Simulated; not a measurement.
# A Mg vacancy in chalcopyrite MgSiP2, 63 atoms, charge −2, part 2 of 2

PAW.

### 4 Elastic band between the two sites

File in.yaml:

```yaml
crystal:
  lattice:
    - [11.465904, -0.000070, -0.000014]
    - [-0.000070, 11.465904, -0.000014]
    - [-0.000012, -0.000012, 10.082218]
  atoms:
    - { symbol: Mg, position: [0.001503, 0.999677, 0.999033] }
    - { symbol: Mg, position: [0.999173, 0.500499, 0.998371] }
    - { symbol: Mg, position: [0.502545, 0.010927, 0.017902] }
    - { symbol: Mg, position: [0.498225, 0.489697, 0.014765] }
    - { symbol: Mg, position: [0.000499, 0.249282, 0.249867] }
    - { symbol: Mg, position: [0.999950, 0.749435, 0.250459] }
    - { symbol: Mg, position: [0.499839, 0.749306, 0.250085] }
    - { symbol: Mg, position: [0.252653, 0.002211, 0.750020] }
    - { symbol: Mg, position: [0.252272, 0.497593, 0.750599] }
    - { symbol: Mg, position: [0.747934, 0.001533, 0.751535] }
    - { symbol: Mg, position: [0.748276, 0.497406, 0.747075] }
    - { symbol: Mg, position: [0.260416, 0.247458, 0.483752] }
    - { symbol: Mg, position: [0.249522, 0.748857, 0.502022] }
    - { symbol: Mg, position: [0.739187, 0.251031, 0.482364] }
    - { symbol: Mg, position: [0.750377, 0.750522, 0.500908] }
    - { symbol: Si, position: [0.002240, 0.001303, 0.500689] }
    - { symbol: Si, position: [0.998867, 0.498546, 0.499776] }
    - { symbol: Si, position: [0.497970, 0.001503, 0.493706] }
    - { symbol: Si, position: [0.503055, 0.498298, 0.493100] }
    - { symbol: Si, position: [0.253568, 0.001147, 0.254392] }
    - { symbol: Si, position: [0.251371, 0.497991, 0.245688] }
    - { symbol: Si, position: [0.750041, 0.002675, 0.245383] }
    - { symbol: Si, position: [0.747348, 0.498466, 0.253287] }
    - { symbol: Si, position: [0.253095, 0.253691, 0.006443] }
    - { symbol: Si, position: [0.251914, 0.749028, 0.999262] }
    - { symbol: Si, position: [0.750126, 0.247887, 0.005090] }
    - { symbol: Si, position: [0.749191, 0.751469, 0.999065] }
    - { symbol: Si, position: [0.001114, 0.250475, 0.747319] }
    - { symbol: Si, position: [0.000420, 0.750112, 0.749734] }
    - { symbol: Si, position: [0.501092, 0.250135, 0.749583] }
    - { symbol: Si, position: [0.500604, 0.750357, 0.751961] }
    - { symbol: P, position: [0.147694, 0.123362, 0.125627] }
    - { symbol: P, position: [0.145888, 0.625572, 0.123831] }
    - { symbol: P, position: [0.644089, 0.138938, 0.144747] }
    - { symbol: P, position: [0.647619, 0.625120, 0.124739] }
    - { symbol: P, position: [0.108603, 0.127843, 0.620905] }
    - { symbol: P, position: [0.103142, 0.622449, 0.626784] }
    - { symbol: P, position: [0.603412, 0.124288, 0.622476] }
    - { symbol: P, position: [0.603153, 0.625066, 0.623364] }
    - { symbol: P, position: [0.359067, 0.363376, 0.145010] }
    - { symbol: P, position: [0.353229, 0.874692, 0.125137] }
    - { symbol: P, position: [0.854880, 0.376683, 0.125614] }
    - { symbol: P, position: [0.855143, 0.874437, 0.123719] }
    - { symbol: P, position: [0.388164, 0.107899, 0.355694] }
    - { symbol: P, position: [0.372850, 0.603935, 0.374888] }
    - { symbol: P, position: [0.875791, 0.102310, 0.374832] }
    - { symbol: P, position: [0.874678, 0.603792, 0.375549] }
    - { symbol: P, position: [0.125356, 0.397382, 0.374732] }
    - { symbol: P, position: [0.125329, 0.895541, 0.376094] }
    - { symbol: P, position: [0.611509, 0.390933, 0.354155] }
    - { symbol: P, position: [0.627320, 0.896228, 0.373920] }
    - { symbol: P, position: [0.125240, 0.353363, 0.876139] }
    - { symbol: P, position: [0.127100, 0.853282, 0.872882] }
    - { symbol: P, position: [0.626050, 0.352901, 0.876706] }
    - { symbol: P, position: [0.621338, 0.857971, 0.880186] }
    - { symbol: P, position: [0.397990, 0.374940, 0.622538] }
    - { symbol: P, position: [0.397227, 0.875016, 0.624553] }
    - { symbol: P, position: [0.892760, 0.370610, 0.619253] }
    - { symbol: P, position: [0.897165, 0.876982, 0.627025] }
    - { symbol: P, position: [0.376067, 0.147876, 0.878008] }
    - { symbol: P, position: [0.378572, 0.642662, 0.879019] }
    - { symbol: P, position: [0.876298, 0.146863, 0.875379] }
    - { symbol: P, position: [0.872961, 0.646766, 0.872360] }
  symmetry: { detect: false }
kpoints:
  mp_grid: { grid: [1, 1, 1], shift: [0.25, 0.25, 0.25] }
hamiltonian:
  xc: pbesol
total_charge: -2
scf:
  occupations: { method: fermi_dirac, width: 0.01 }
neb:
  images: 5
  f_tol: 0.06
  max_iterations: 90
  relax_end_points: true
  final_atoms:
    - { symbol: Mg, position: [0.001503, 0.999677, 0.999033] }
    - { symbol: Mg, position: [0.999173, 0.500499, 0.998371] }
    - { symbol: Mg, position: [0.500000, 0.250000, 0.250000] }
    - { symbol: Mg, position: [0.498225, 0.489697, 0.014765] }
    - { symbol: Mg, position: [0.000499, 0.249282, 0.249867] }
    - { symbol: Mg, position: [0.999950, 0.749435, 0.250459] }
    - { symbol: Mg, position: [0.499839, 0.749306, 0.250085] }
    - { symbol: Mg, position: [0.252653, 0.002211, 0.750020] }
    - { symbol: Mg, position: [0.252272, 0.497593, 0.750599] }
    - { symbol: Mg, position: [0.747934, 0.001533, 0.751535] }
    - { symbol: Mg, position: [0.748276, 0.497406, 0.747075] }
    - { symbol: Mg, position: [0.260416, 0.247458, 0.483752] }
    - { symbol: Mg, position: [0.249522, 0.748857, 0.502022] }
    - { symbol: Mg, position: [0.739187, 0.251031, 0.482364] }
    - { symbol: Mg, position: [0.750377, 0.750522, 0.500908] }
    - { symbol: Si, position: [0.002240, 0.001303, 0.500689] }
    - { symbol: Si, position: [0.998867, 0.498546, 0.499776] }
    - { symbol: Si, position: [0.497970, 0.001503, 0.493706] }
    - { symbol: Si, position: [0.503055, 0.498298, 0.493100] }
    - { symbol: Si, position: [0.253568, 0.001147, 0.254392] }
    - { symbol: Si, position: [0.251371, 0.497991, 0.245688] }
    - { symbol: Si, position: [0.750041, 0.002675, 0.245383] }
    - { symbol: Si, position: [0.747348, 0.498466, 0.253287] }
    - { symbol: Si, position: [0.253095, 0.253691, 0.006443] }
    - { symbol: Si, position: [0.251914, 0.749028, 0.999262] }
    - { symbol: Si, position: [0.750126, 0.247887, 0.005090] }
    - { symbol: Si, position: [0.749191, 0.751469, 0.999065] }
    - { symbol: Si, position: [0.001114, 0.250475, 0.747319] }
    - { symbol: Si, position: [0.000420, 0.750112, 0.749734] }
    - { symbol: Si, position: [0.501092, 0.250135, 0.749583] }
    - { symbol: Si, position: [0.500604, 0.750357, 0.751961] }
    - { symbol: P, position: [0.147694, 0.123362, 0.125627] }
    - { symbol: P, position: [0.145888, 0.625572, 0.123831] }
    - { symbol: P, position: [0.644089, 0.138938, 0.144747] }
    - { symbol: P, position: [0.647619, 0.625120, 0.124739] }
    - { symbol: P, position: [0.108603, 0.127843, 0.620905] }
    - { symbol: P, position: [0.103142, 0.622449, 0.626784] }
    - { symbol: P, position: [0.603412, 0.124288, 0.622476] }
    - { symbol: P, position: [0.603153, 0.625066, 0.623364] }
    - { symbol: P, position: [0.359067, 0.363376, 0.145010] }
    - { symbol: P, position: [0.353229, 0.874692, 0.125137] }
    - { symbol: P, position: [0.854880, 0.376683, 0.125614] }
    - { symbol: P, position: [0.855143, 0.874437, 0.123719] }
    - { symbol: P, position: [0.388164, 0.107899, 0.355694] }
    - { symbol: P, position: [0.372850, 0.603935, 0.374888] }
    - { symbol: P, position: [0.875791, 0.102310, 0.374832] }
    - { symbol: P, position: [0.874678, 0.603792, 0.375549] }
    - { symbol: P, position: [0.125356, 0.397382, 0.374732] }
    - { symbol: P, position: [0.125329, 0.895541, 0.376094] }
    - { symbol: P, position: [0.611509, 0.390933, 0.354155] }
    - { symbol: P, position: [0.627320, 0.896228, 0.373920] }
    - { symbol: P, position: [0.125240, 0.353363, 0.876139] }
    - { symbol: P, position: [0.127100, 0.853282, 0.872882] }
    - { symbol: P, position: [0.626050, 0.352901, 0.876706] }
    - { symbol: P, position: [0.621338, 0.857971, 0.880186] }
    - { symbol: P, position: [0.397990, 0.374940, 0.622538] }
    - { symbol: P, position: [0.397227, 0.875016, 0.624553] }
    - { symbol: P, position: [0.892760, 0.370610, 0.619253] }
    - { symbol: P, position: [0.897165, 0.876982, 0.627025] }
    - { symbol: P, position: [0.376067, 0.147876, 0.878008] }
    - { symbol: P, position: [0.378572, 0.642662, 0.879019] }
    - { symbol: P, position: [0.876298, 0.146863, 0.875379] }
    - { symbol: P, position: [0.872961, 0.646766, 0.872360] }
```

Started as:

```
dft run in.yaml --threads 8 --pin off --max-ram 118750MiB --runs-dir r --events-out ev --progress --plain --backend cuda --devices 0, --max-vram 170GiB
```

The program printed (excerpt; [...] marks lines left out):

```text
Pseudopotentials: kind: paw
Functional definition: PBEsol
[...]
parallel-image band execution: 3 concurrent image workers
NEB image 0
Crystal: 63 atoms, lattice volume = 1325.478 Å³
Basis set: ecut = 420 eV, 25889 PW (Γ), exchange–correlation on 160×160×144 points (8 copies of the dense FFT grid, shifted against one another)
Bands: 251, of which v1, the nominal top of the filled ones, is band 188 counted from 1 (187 counted from 0)
Symmetry: 1 space group operations
k-points: 1
[...]
SCF iter   1: F=—  HF=-62318.599101 eV  |F-HF|=—  |Δ(HF+E_count)|=         —  Δρ=9.32e-3  dr2=1.18e0  ethr=1.77e-3  ⟨swp⟩=8.0  Hψ=1305  notcnv=0  defer=34
[...]
[... 4 lines of SCF cycles left out ...]
[...]
SCF iter   8: F=-62318.091422 eV  HF=-62318.091422 eV  |F-HF|=4.50e-8  |Δ(HF+E_count)|=   2.73e-7  Δρ=1.40e-6  dr2=7.79e-8  ethr=2.66e-11  ⟨swp⟩=5.0  Hψ=814  notcnv=0
[...]
NSCF: frozen V_eff on 1 k-points
NEB image 6
[...]
NSCF: frozen V_eff on 1 k-points
NEB end point (image 0): max|allowed force component| = 8.531e-3 eV/Å (the criterion of neb.relax_end_points is 1.200e-2)
NEB end point (image 6): max|allowed force component| = 1.277e0 eV/Å (the criterion of neb.relax_end_points is 1.200e-2)
NEB image 0, for its relaxation
[...]
[... from here the SCF cycle lines were not kept, up to the last twenty ...]
[...]
NEB image 0
NSCF: frozen V_eff on 1 k-points
[...]
  *   3    2.1717      0.421116                          1.228e-2
      4    2.8695      0.320469                          1.403e-2
      5    3.5675      0.148868                          4.569e-3
      6    4.2655     -0.000105                                 —
  saddle-point geometry (image 3):
  cell:  # Å, volume = 1325.4785 Å³
    - [11.465904, -7.0e-5, -1.4e-5]
    - [-7.0e-5, 11.465904, -1.4e-5]
    - [-1.2e-5, -1.2e-5, 10.082218]
  atoms:
    - { symbol: Mg, position: [0.00024007288498145563, 0.9992730946461479, 0.997479633221357] }
    - { symbol: Mg, position: [1.001245027434508, 0.5050599139170504, 1.0011023376521657] }
    - { symbol: Mg, position: [0.4479430661438079, 0.12801990276049643, 0.12663361992452685] }
    - { symbol: Mg, position: [0.5006935379626584, 0.4935372297193548, 0.011192374249857492] }
[... 13 atoms left out ...]
    - { symbol: Si, position: [0.5013334704522918, -0.0007650889571280959, 0.49687639735820843] }
    - { symbol: Si, position: [0.5064019786788846, 0.4993048153598806, 0.49293425774933547] }
[... 4 atoms left out ...]
    - { symbol: Si, position: [0.24422925727930622, 0.25710283813711965, -0.004933203581290712] }
[... 9 atoms left out ...]
    - { symbol: P, position: [0.6609332562187952, 0.1254363645273767, 0.12592379644880927] }
[... 5 atoms left out ...]
    - { symbol: P, position: [0.35682616748767787, 0.36253587412382826, 0.13139943058974768] }
[... 3 atoms left out ...]
    - { symbol: P, position: [0.37553400235820783, 0.10071320097132065, 0.36604802511567447] }
[... 5 atoms left out ...]
    - { symbol: P, position: [0.6111672183185753, 0.38937310588916985, 0.3527038834983221] }
[... 13 atoms left out; the next input holds them all, rounded ...]
```

It took 25 s on 1 × NVIDIA GB200 with 8 threads of Arm Neoverse-V2, shared host; peak host memory 2.5 GiB.

Images of the final band:

```csv
image,path (Å),energy (eV),Mg3: x,y,z (Å)
0,0.00,0.000,5.762,0.125,0.180
1,0.72,0.156,5.551,0.466,0.637
2,1.45,0.313,5.273,0.944,1.039
3,2.17,0.421,5.136,1.468,1.277
4,2.87,0.320,5.276,1.960,1.510
5,3.57,0.149,5.546,2.415,1.905
6,4.27,0.000,5.752,2.735,2.342
```

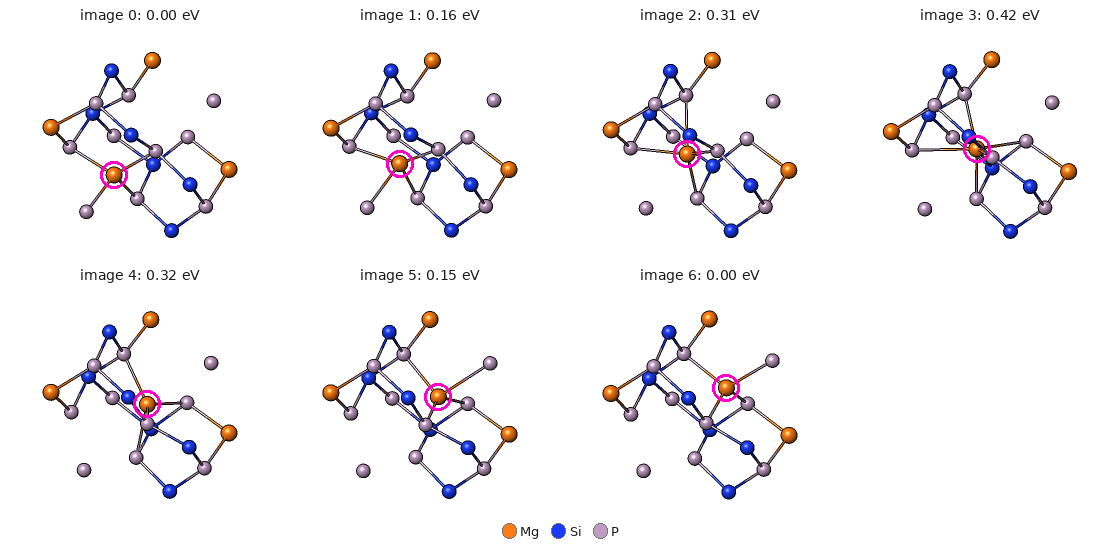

The atoms about the path in each image; Mg3 is ringed.

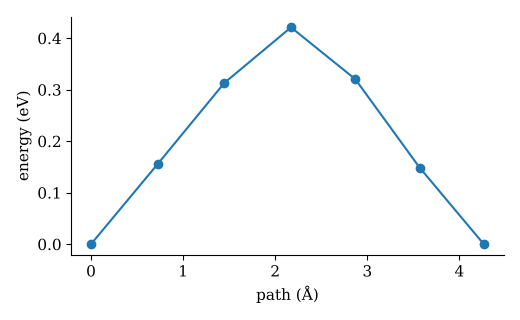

Energy along the path.

At the highest image the nearest atoms to Mg3 are P34 at 2.44 Å, P44 at 2.57 Å, P60 at 2.59 Å, P40 at 2.89 Å, P41 at 2.94 Å.

The barrier read from these images is 0.42 eV, at the single k point (¼, ¼, ¼) in a cell of 63 atoms.

### 5 HSE06 on the same atoms

File in.yaml:

```yaml
crystal:
  lattice:
    - [11.465904, -0.000070, -0.000014]
    - [-0.000070, 11.465904, -0.000014]
    - [-0.000012, -0.000012, 10.082218]
  atoms:
    - { symbol: Mg, position: [0.000240, 0.999273, 0.997480] }
    - { symbol: Mg, position: [0.001245, 0.505060, 0.001102] }
    - { symbol: Mg, position: [0.447943, 0.128020, 0.126634] }
    - { symbol: Mg, position: [0.500694, 0.493537, 0.011192] }
    - { symbol: Mg, position: [0.000731, 0.249343, 0.252440] }
    - { symbol: Mg, position: [0.001348, 0.743502, 0.248718] }
    - { symbol: Mg, position: [0.500552, 0.756086, 0.236719] }
    - { symbol: Mg, position: [0.258218, 0.998522, 0.758923] }
    - { symbol: Mg, position: [0.253304, 0.501768, 0.750850] }
    - { symbol: Mg, position: [0.739253, 0.999499, 0.767098] }
    - { symbol: Mg, position: [0.751888, 0.496534, 0.745039] }
    - { symbol: Mg, position: [0.257760, 0.250986, 0.492796] }
    - { symbol: Mg, position: [0.253312, 0.748144, 0.499576] }
    - { symbol: Mg, position: [0.738534, 0.248794, 0.480067] }
    - { symbol: Mg, position: [0.751438, 0.751988, 0.503134] }
    - { symbol: Si, position: [0.001110, 0.999935, 0.505920] }
    - { symbol: Si, position: [0.000251, 0.499294, 0.499160] }
    - { symbol: Si, position: [0.501333, 0.999235, 0.496876] }
    - { symbol: Si, position: [0.506402, 0.499305, 0.492934] }
    - { symbol: Si, position: [0.244031, 0.993915, 0.253515] }
    - { symbol: Si, position: [0.256419, 0.496852, 0.248400] }
    - { symbol: Si, position: [0.756322, 0.997197, 0.246307] }
    - { symbol: Si, position: [0.747580, 0.497858, 0.253586] }
    - { symbol: Si, position: [0.244229, 0.257103, 0.995067] }
    - { symbol: Si, position: [0.256458, 0.754070, 0.001644] }
    - { symbol: Si, position: [0.756655, 0.252276, 0.002940] }
    - { symbol: Si, position: [0.748251, 0.751162, 0.995067] }
    - { symbol: Si, position: [0.000838, 0.249338, 0.742627] }
    - { symbol: Si, position: [0.000623, 0.750168, 0.749636] }
    - { symbol: Si, position: [0.501703, 0.251558, 0.752343] }
    - { symbol: Si, position: [0.506851, 0.751661, 0.756472] }
    - { symbol: P, position: [0.145259, 0.125087, 0.124322] }
    - { symbol: P, position: [0.153600, 0.624808, 0.124679] }
    - { symbol: P, position: [0.660933, 0.125436, 0.125924] }
    - { symbol: P, position: [0.650146, 0.624715, 0.124594] }
    - { symbol: P, position: [0.112193, 0.123933, 0.625139] }
    - { symbol: P, position: [0.104131, 0.624363, 0.624348] }
    - { symbol: P, position: [0.603946, 0.124880, 0.624627] }
    - { symbol: P, position: [0.605866, 0.624729, 0.624825] }
    - { symbol: P, position: [0.356826, 0.362536, 0.131399] }
    - { symbol: P, position: [0.356890, 0.888357, 0.117721] }
    - { symbol: P, position: [0.859094, 0.379272, 0.127278] }
    - { symbol: P, position: [0.858839, 0.869193, 0.122858] }
    - { symbol: P, position: [0.375534, 0.100713, 0.366048] }
    - { symbol: P, position: [0.379021, 0.605763, 0.370848] }
    - { symbol: P, position: [0.877560, 0.100925, 0.376380] }
    - { symbol: P, position: [0.874006, 0.603326, 0.376953] }
    - { symbol: P, position: [0.127593, 0.397719, 0.374904] }
    - { symbol: P, position: [0.119875, 0.890859, 0.379348] }
    - { symbol: P, position: [0.611167, 0.389373, 0.352704] }
    - { symbol: P, position: [0.627820, 0.895680, 0.372103] }
    - { symbol: P, position: [0.119246, 0.358799, 0.869289] }
    - { symbol: P, position: [0.126995, 0.852015, 0.874859] }
    - { symbol: P, position: [0.628422, 0.354313, 0.877505] }
    - { symbol: P, position: [0.612821, 0.860131, 0.896680] }
    - { symbol: P, position: [0.399875, 0.377581, 0.624656] }
    - { symbol: P, position: [0.399811, 0.873169, 0.625777] }
    - { symbol: P, position: [0.893565, 0.368563, 0.613458] }
    - { symbol: P, position: [0.893955, 0.879720, 0.634599] }
    - { symbol: P, position: [0.376631, 0.150194, 0.883890] }
    - { symbol: P, position: [0.379380, 0.645405, 0.878903] }
    - { symbol: P, position: [0.877540, 0.148071, 0.872484] }
    - { symbol: P, position: [0.874746, 0.645523, 0.871783] }
  symmetry: { detect: false }
kpoints:
  mp_grid: { grid: [1, 1, 1], shift: [0.25, 0.25, 0.25] }
hamiltonian:
  xc: hse06
total_charge: -2
scf:
  occupations: { method: fermi_dirac, width: 0.01 }
output:
  forces: true
  eigenvalues: true
  populations: true
  charged_corrections: { epsilon: 10 }
  eigenstates: { kpoints: [[0.25, 0.25, 0.25]], e_range: [-6.0, 6.0], localisation: true }
```

Started as:

```
dft run in.yaml --threads 8 --pin off --max-ram 118750MiB --runs-dir r --events-out ev --progress --plain --backend cuda --devices 0, --max-vram 170GiB
```

The log of this run was not kept. Its report gave:

| item | value |
| --- | --- |
| plane waves | 25889 |
| k points | 1 |
| bands | 251 |
| electrons | 376 |
| SCF iterations | 20 |
| outer exchange loops | 2 |
| free energy (eV) | -63254.6597 |
| E at zero smearing (eV) | -63254.6597 |
| Fermi energy (eV) | 6.112 |
| largest force (eV/Å) | 0.207 on atom 50 |
| monopole term (eV) | 0.740 |

It took 14 s on 1 × NVIDIA GB200 with 8 threads of Arm Neoverse-V2, shared host; peak host memory 3.6 GiB.

At the single k point (¼, ¼, ¼) the filled levels end at 4.931 eV and the empty ones begin at 7.293 eV, a spacing of 2.36 eV.

The states next to the gap (eigenstates.tsv), from the top filled level:

```csv
level (eV),spin,filling,atoms sharing it,main element,its share,largest atom
-0.48,both,2.00,21.9,P,0.76,P50 (0.16)
-0.42,both,2.00,34.0,P,0.78,–
-0.34,both,2.00,25.6,P,0.77,P40 (0.14)
-0.15,both,2.00,13.1,P,0.78,P55 (0.21)
0.00,both,2.00,4.0,P,0.80,P34 (0.49)
2.36,both,0.00,59.5,P,0.41,–
2.57,both,0.00,55.2,P,0.48,–
2.70,both,0.00,58.4,P,0.48,–
```

### 6 Summary of results

What follows sums up all 2 parts.

| level | time | top filled to lowest empty (eV) |
| --- | --- | --- |
| PBEsol, relaxation | 4.2 s (GPU) | 1.57 |
| HSE06 | 14 s (GPU) | 2.32 |
| HSE06, at the band's top | 14 s (GPU) | 2.36 |

| quantity | value |
| --- | --- |
| relaxation | 6 recorded steps, 0.93 eV gained |
| largest shift | 0.30 Å (P50) |
| barrier forwards, backwards | 0.42, 0.42 eV |
| jump | Mg by 3.39 Å |
| band iterations | 8 |
| top less start by HSE06 | 0.47 eV |

**Reading.** Relaxation gains 0.93 eV, with shifts up to 0.30 Å (P50). The PBEsol barrier is 0.42 eV forwards and 0.42 eV back, about 16 times kT at 300 K, without charge corrections. The cell's size and k points aren't converged for it. The top is a first-order saddle. On the same two geometries HSE06 gives 0.47 eV. At the same k points, PBEsol gives a spacing 0.75 eV smaller than the 2.32 eV of HSE06. In a defect cell this spacing can involve defect levels, so it need not be the gap.
